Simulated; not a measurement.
## CO on Mg(0001): change of the work function

How does CO on the top site change the work function of Mg(0001) as the layer fills?

Method: plane-wave DFT, PBEsol, built-in PAW, in the first sound run; inputs show where later runs differ.

## Step 1: The structure

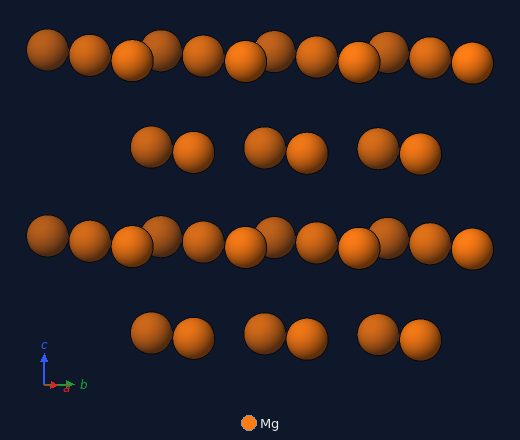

Start, viewed from the side, with the c axis up; magnesium orange. 2×3×1 cells are drawn. Some periodic images of atoms are drawn too.

The cell holds 4 atoms: 4 Mg. Its edges and angles: a = 3.210 Å, b = 3.210 Å, c = 25.820 Å, α = 90.0°, β = 90.0°, γ = 60.0°. Vacuum lies along c.

## Step 2: The clean slab

The bare slab comes first, as the zero from which every change is counted. The two lowest layers are held at bulk places and the upper ones relax. The dipole correction removes the false field that a one-sided slab makes across the periodic vacuum, so each face gets a flat vacuum level of its own.

Contents of input.yaml:

```yaml
crystal:
  lattice:
    - [3.21, 0.0, 0.0]
    - [1.605, 2.7799415461, 0.0]
    - [0.0, 0.0, 25.81956]
  atoms:
    - { symbol: Mg, position: [0.6666666667, 0.6666666667, 0.3485729424] }
    - { symbol: Mg, position: [0.0, 0.0, 0.4495243141] }
    - { symbol: Mg, position: [0.6666666667, 0.6666666667, 0.5504756859] }
    - { symbol: Mg, position: [0.0, 0.0, 0.6514270576] }
kpoints:
  mp_grid: { grid: [11, 11, 1] }
hamiltonian:
  xc: pbesol
scf:
  occupations: { method: fermi_dirac, width: 0.1 }
  convergence: { dr2_threshold: 1.0e-08 }
efield:
  axis: 3
  dipole_correction: true
  ramp_position: 0.97
  ramp_width: 0.06
relax:
  f_tol: 0.02
  max_steps: 60
  constraints: [{ sites: [0, 1] }]
output:
  write_potential: true
  write_density: true
  volumetric_format: npy
```

The run is started by

```bash
> dft run input.yaml --threads 4 --pin off --max-ram 12288MiB --backend cpu --events-out ev --progress --plain --runs-dir out
```

Numbers of over 12 decimals in the logs are rounded to 6 here.

What it wrote:

```text
Engine: dft, x86_64-unknown-linux-gnu
Pseudopotentials: kind: paw
Pseudopotential: Mg, paw, valence charge 10, recommended cutoff 420 eV (normal), Mg.paw
Functional definition: PBEsol
  exchange = pbesol_x
  correlation = pbesol_c
Crystal: 4 atoms, lattice volume = 230.404 Å³
Basis set: ecut = 420 eV, 4575 PW (Γ), exchange–correlation on 48×48×360 points (8 copies of the dense FFT grid, shifted against one another)
Bands: 24, of which v1, the nominal top of the filled ones, is band 20 counted from 1 (19 counted from 0)
Symmetry: 6 space group operations
k-points: 16 of 121 (time reversal used)
Non-local potential: Mg, projectors of the file, l = 0: 3, l = 1: 2, l = 2: 1
PAW form: soft (Blöchl's): semilocal exchange-correlation on the pseudo side does not see the compensation charge
PAW frozen core: Mg, regenerated for the run's functional, and the local potential with it (the file was generated under x = pbe(κ = 0.804, μ = 0.219515), c = pbe(β = 0.066725))
PAW one-centre angular grid: Mg, 110 points (default); XC on 64 Gauss nodes
Initial density: superposition of atomic densities (neutral atoms: chi_scale 0, normalization atom), corrected by the library's trained network
Initial wavefunctions: pseudopotential atomic-orbital guess
Functional: x = pbesol(κ = 0.804, μ = 0.123457), c = pbesol(β = 0.046)
SCF iter   1: F=—  HF=-7647.525184 eV  |F-HF|=—  |Δ(HF+E_count)|=         —  Δρ=1.26e-3  dr2=8.75e-3  ethr=1.77e-3  p=0.000 e·Å  D=6.17e-14 V/Å  ΔV_dip=-0.00 eV  dr2_dipole=4.28e-9  V_vac-E_F(+/−)=3.83/3.83 eV  ⟨swp⟩=8.7  Hψ=1957  notcnv=0
efield: sawtooth ramp at fractional position 0.9700 (set: `efield.ramp_position`, or a place that a band, a saddle search or an elastic batch's reference lends), width 0.0600; the density the first Hamiltonian is built on has a dipole p = 0.000 e·Å; the dipole correction subtracts the counter field D = 6.17e-14 V/Å, which shifts the + side's vacuum level by -0.00 eV against the − side's; the planar-averaged density in the ramp window peaks in size at 1.5e-5 e/Å³
preconditioner: auto → LDOS  [metal: Δε(μ)=0.081 eV  Ē_g=4.545 eV  σ=0.100 eV  W_gap=0.20  n_scr=16 (ndim 8)  ℏωp=6.9 eV  f_vac=0.528  D(μ)=2.17/eV (n_scr^D=10)  β→1.0]
SCF iter   2: F=—  HF=-7647.524766 eV  |F-HF|=—  |Δ(HF+E_count)|=   4.18e-4  Δρ=6.94e-4  dr2=1.02e-3  ethr=2.19e-5  p=0.000 e·Å  D=3.32e-6 V/Å  ΔV_dip=-0.00 eV  dr2_dipole=3.21e-9  V_vac-E_F(+/−)=3.81/3.81 eV  ⟨swp⟩=2.0  Hψ=854  notcnv=0
SCF iter   3: F=—  HF=-7647.524183 eV  |F-HF|=—  |Δ(HF+E_count)|=   5.82e-4  Δρ=1.26e-4  dr2=6.03e-5  ethr=2.54e-6  p=0.000 e·Å  D=1.16e-6 V/Å  ΔV_dip=-0.00 eV  dr2_dipole=6.09e-10  V_vac-E_F(+/−)=3.80/3.80 eV  ⟨swp⟩=2.0  Hψ=711  notcnv=0
SCF iter   4: F=—  HF=-7647.524186 eV  |F-HF|=—  |Δ(HF+E_count)|=   2.25e-6  Δρ=2.96e-5  dr2=4.31e-6  ethr=1.51e-7  p=-0.000 e·Å  D=-1.01e-7 V/Å  ΔV_dip=0.00 eV  dr2_dipole=1.49e-13  V_vac-E_F(+/−)=3.79/3.79 eV  ⟨swp⟩=3.0  Hψ=740  notcnv=0
SCF iter   5: F=—  HF=-7647.524161 eV  |F-HF|=—  |Δ(HF+E_count)|=   2.43e-5  Δρ=5.82e-6  dr2=1.32e-7  ethr=1.08e-8  p=-0.000 e·Å  D=-6.38e-8 V/Å  ΔV_dip=0.00 eV  dr2_dipole=3.03e-12  V_vac-E_F(+/−)=3.79/3.79 eV  ⟨swp⟩=3.0  Hψ=750  notcnv=0
SCF iter   6: F=—  HF=-7647.524162 eV  |F-HF|=—  |Δ(HF+E_count)|=   9.22e-8  Δρ=1.71e-6  dr2=1.62e-8  ethr=2.50e-11  p=-0.000 e·Å  D=-1.04e-8 V/Å  ΔV_dip=0.00 eV  dr2_dipole=3.46e-13  V_vac-E_F(+/−)=3.79/3.79 eV  ⟨swp⟩=9.5  Hψ=2325  notcnv=0
SCF iter   7: F=-7647.524162 eV  HF=-7647.524162 eV  |F-HF|=1.32e-9  |Δ(HF+E_count)|=   7.35e-9  Δρ=4.22e-7  dr2=1.36e-9  ethr=2.50e-11  p=-0.000 e·Å  D=-1.83e-9 V/Å  ΔV_dip=0.00 eV  dr2_dipole=2.77e-16  V_vac-E_F(+/−)=3.79/3.79 eV  ⟨swp⟩=8.6  Hψ=2132  notcnv=0
SCF 1 converged in 7 iterations: F = -7647.524162 eV  dr2 = 1.36e-9
  greatest PAW one-centre occupation: 1.000 electrons in one spin orbital (limit 2), on the Mg atom at site 1 (counted from 0), in its partial waves of l = 0
relax step   1: F+E_penalty+E_count = -7647.52416159 eV  Δ(F+E_penalty+E_count) = +0.000e0 eV  max|allowed force component| = 3.887e-2 eV/Å  Δτ_max = 0.0000 Å  (7 SCF iters, accepted)
Initial density: handed on by an earlier stage of this run
Initial wavefunctions: those handed on with the density
iter 1 solved again at ethr=3.49e-5 eV; its pass at ethr=3.10e-3 eV (dr2=1.40e-2 eV) is discarded
SCF iter   1: F=—  HF=-7647.526555 eV  |F-HF|=—  |Δ(HF+E_count)|=         —  Δρ=5.53e-4  dr2=5.55e-3  ethr=3.49e-5  p=0.000 e·Å  D=6.01e-8 V/Å  ΔV_dip=-0.00 eV  dr2_dipole=4.88e-4  V_vac-E_F(+/−)=3.79/3.79 eV  ⟨swp⟩=2.0  Hψ=1504  notcnv=0
efield: sawtooth ramp at fractional position 0.9700 (set: `efield.ramp_position`, or a place that a band, a saddle search or an elastic batch's reference lends), width 0.0600; the density the first Hamiltonian is built on has a dipole p = 0.000 e·Å; the dipole correction subtracts the counter field D = 6.01e-8 V/Å, which shifts the + side's vacuum level by -0.00 eV against the − side's; the planar-averaged density in the ramp window peaks in size at 1.1e-6 e/Å³
preconditioner: auto → LDOS  [metal: Δε(μ)=0.088 eV  Ē_g=4.551 eV  σ=0.100 eV  W_gap=0.22  n_scr=16 (ndim 8)  ℏωp=6.9 eV  f_vac=0.534  D(μ)=2.08/eV (n_scr^D=10)  β→1.0]
SCF iter   2: F=—  HF=-7647.526274 eV  |F-HF|=—  |Δ(HF+E_count)|=   2.81e-4  Δρ=1.52e-4  dr2=1.11e-4  ethr=1.39e-5  p=0.000 e·Å  D=3.65e-4 V/Å  ΔV_dip=-0.01 eV  dr2_dipole=5.06e-6  V_vac-E_F(+/−)=3.78/3.79 eV  ⟨swp⟩=1.9  Hψ=406  notcnv=0
SCF iter   3: F=—  HF=-7647.526275 eV  |F-HF|=—  |Δ(HF+E_count)|=   5.53e-7  Δρ=4.59e-5  dr2=2.73e-5  ethr=2.78e-7  p=0.000 e·Å  D=4.86e-5 V/Å  ΔV_dip=-0.00 eV  dr2_dipole=5.46e-7  V_vac-E_F(+/−)=3.79/3.79 eV  ⟨swp⟩=2.0  Hψ=463  notcnv=0
SCF iter   4: F=—  HF=-7647.526273 eV  |F-HF|=—  |Δ(HF+E_count)|=   2.33e-6  Δρ=8.30e-6  dr2=4.19e-7  ethr=6.83e-8  p=0.000 e·Å  D=5.78e-6 V/Å  ΔV_dip=-0.00 eV  dr2_dipole=8.32e-9  V_vac-E_F(+/−)=3.79/3.79 eV  ⟨swp⟩=2.0  Hψ=431  notcnv=0
SCF iter   5: F=—  HF=-7647.526249 eV  |F-HF|=—  |Δ(HF+E_count)|=   2.33e-5  Δρ=2.07e-6  dr2=2.94e-8  ethr=1.05e-9  p=-0.000 e·Å  D=-3.13e-5 V/Å  ΔV_dip=0.00 eV  dr2_dipole=2.72e-9  V_vac-E_F(+/−)=3.79/3.79 eV  ⟨swp⟩=2.9  Hψ=676  notcnv=0
SCF iter   6: F=-7647.526249 eV  HF=-7647.526249 eV  |F-HF|=7.64e-10  |Δ(HF+E_count)|=   1.27e-8  Δρ=4.36e-7  dr2=9.23e-10  ethr=2.50e-11  p=-0.000 e·Å  D=-4.79e-5 V/Å  ΔV_dip=0.00 eV  dr2_dipole=3.46e-12  V_vac-E_F(+/−)=3.79/3.79 eV  ⟨swp⟩=8.6  Hψ=2183  notcnv=0
SCF 2 converged in 6 iterations: F = -7647.526249 eV  dr2 = 9.23e-10
  greatest PAW one-centre occupation: 1.000 electrons in one spin orbital (limit 2), on the Mg atom at site 2 (counted from 0), in its partial waves of l = 0
relax step   2: F+E_penalty+E_count = -7647.52624930 eV  Δ(F+E_penalty+E_count) = -2.088e-3 eV  max|allowed force component| = 1.091e-2 eV/Å  Δτ_max = 0.0607 Å  (6 SCF iters, accepted)
NSCF: frozen V_eff on 16 k-points
the band table was solved once a step of the walk had ended and its energy, with any forces and stress, was formed, with the checks that follow a solve (2129 applications of the Hamiltonian). They found nothing against the state; the energy, forces and stress were not computed again (output.eigenvalues in the input reference)
WARN: The output density's exchange-correlation potential varies sharply where the density is thin. Do not read a vacuum level from v_tot or v_xc, or from such a field of the output density. On a cell that repeats whose density bears no net charge and no dipole along the vacuum's axis use v_es (v_loc + v_h of the components); under efield.dipole_correction with no amplitude use v_es + v_field, which holds any externa [...]
SCF converged after 6 iterations
Free energy (F): -7647.526249 eV
Harris-Foulkes:  -7647.526249 eV  (|F-HF|=7.64e-10)
Internal energy: -7647.459450 eV  (E = F + TS)
E sigma→0 (E₀):  -7647.492850 eV
Entropy (-TS):   -0.066799 eV (-16.700 meV/atom)
Fermi energy:    0.006129 eV
Dipole field:    D = -0.000046 V/Å  (p = -0.000058 e·Å, saw-weighted, corrected)
Work function:   Φ+ = 3.7892 eV   Φ− = 3.7880 eV
Levels:          The Fermi level and band energies are counted from a zero that moves with the ramp; work functions are not
--- Per-component energies (eV) ---
  E_band       = -1648.910064
  E_kinetic    = 297.769516
  E_local      = -32428.261012  (includes V_loc(G=0)·N_el)
  E_nonlocal   = 385.730949
  E_hartree    = 15174.231314
  E_xc         = -110.890679
  E_vxc        = -143.734071  (∫ρ·V_xc dr)
  E_paw        = -1125.730431  (= ΣΔE_a)
  E_vpaw       = -108.881170  (= ΣTr[D̂ρ^β])
  E_aug_tail   = -0.000011  (compensation charges beyond the density's cutoff)
  E_efield     = 0.000000  (sawtooth field / dipole correction)
  E_vefield    = -0.000049  (∫n·V_field dr)
  E_ewald      = 10159.455455
  E_core_change = 0.235449  (= ΣΔE_core)
  E_smearing   = -0.066799  (= −TS)
  E_closure    = -0.000000  (closes the sum)
  Σ components = -7647.526249   (vs F -7647.526249, Δ=0.00e0)
--- Forces (eV/Å), atoms counted from 1 ---
  atom   1  Mg    -0.00000000     0.00000000     0.02942154
  atom   2  Mg     0.00000000    -0.00000000    -0.02462636
  atom   3  Mg    -0.00000000     0.00000000     0.00610464
  atom   4  Mg     0.00000000    -0.00000000    -0.01090530
  max |Σ_I F_I| component: 5.48e-6 eV/Å
--- Band table (eV; the first three rows and the last of 16) ---
  k-point 0: bands = [... 16 lower, -6.5715, -5.7513, -4.4658, -2.6849, -0.9472, 1.2659, 2.8646, 3.7404]
  k-point 1: bands = [... 16 lower, -6.4102, -5.5911, -4.3070, -2.5270, -0.7971, 1.4173, 3.0187, 3.8970]
  k-point 2: bands = [... 16 lower, -5.9281, -5.1123, -3.8326, -2.0561, -0.3468, 1.8638, 3.4731, 4.3607]
  k-point 15: bands = [... 16 lower, -0.8260, -0.8016, -0.0927, -0.0561, 0.7981, 1.0623, 1.2463, 2.1477]
--- Relaxed structure (2 steps of the walk, 2 accepted, 0 SCFs on fresh bases) ---
  F+E_penalty+E_count = -7647.52624930 eV   max|allowed force component| = 1.091e-2 eV/Å
  atoms:
    - { symbol: Mg, position: [0.666667, 0.666667, 0.348573] }
    - { symbol: Mg, position: [0.0, 0.0, 0.449524] }
    - { symbol: Mg, position: [0.666667, 0.666667, 0.548698] }
    - { symbol: Mg, position: [0, 0, 0.649074] }
```

Elapsed: 5.1 s, on 4 threads of Intel Xeon Platinum 8259CL at 2.50GHz (Skylake/Cascade Lake), shared host; peak memory 0.55 GiB.

Relaxation path:

```csv
step,energy less that of the first step (eV),largest force component (eV/Å)
1,0.0000,0.0389
2,-0.0021,0.0109
```

The run keeps the 6 symmetry operations that it works with, so distortions that break them were not tested.

The atoms that moved most (Å):

```csv
atom,dx,dy,dz,length
Mg4,0.000,0.000,-0.061,0.061
Mg3,0.000,0.000,-0.046,0.046
```

Final coordinates:

```xyz
4
Lattice="3.2100 0.0000 0.0000 1.6050 2.7799 0.0000 0.0000 0.0000 25.8196" Properties=species:S:1:pos:R:3
Mg    3.2100    1.8533    9.0000
Mg    0.0000    0.0000   11.6065
Mg    3.2100    1.8533   14.1672
Mg    0.0000    0.0000   16.7588
```

Numbers from this step:

* energy at zero smearing: -7647.4928 eV
* work function, upper face: 3.789 eV
* dipole along the normal: -5.80e-5 e·Å

Running mean over 2.60652 Å of the planar mean; the ramp of the sawtooth is left out. The electron's electrostatic potential energy less the Fermi level by z:

```csv
z (Å),electron's electrostatic potential energy less the Fermi level (eV)
4,3.79
5,3.77
6,3.64
7,2.60
8,-2.10
9,-4.01
10,-4.01
11,-4.00
12,-4.04
13,-4.23
14,-4.02
15,-4.05
16,-4.07
17,-3.88
18,-0.810
19,3.05
20,3.70
21,3.78
22,3.79
```

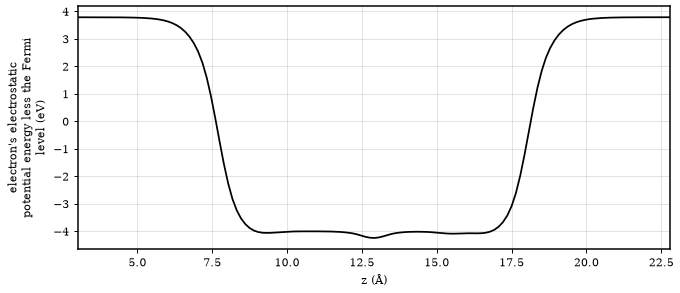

Electron's electrostatic potential energy less the Fermi level, plotted against z.

The relaxation took 2 steps and lowered the energy by 0.0021 eV; the largest force on the free atoms ends at 0.011 eV/Å.

The work function of the upper face is 3.79 eV.

(Continued in part 2 of 5.)

[Logs are printed without paths, hosts, clocks, repeated set-up lines and the standing remarks that a program may print on its own settings, such as how far it seeks lower states.]

[Hosts, paths, dates, database ids (printed as entryN), source tags and the programs' standing remarks are cut or masked in the printed files.]

[Maps of the electrostatic potential energy from the program leave out the sawtooth potential of an applied field or a dipole correction, so their vacuum need not be flat; planar profiles and work functions include it.]
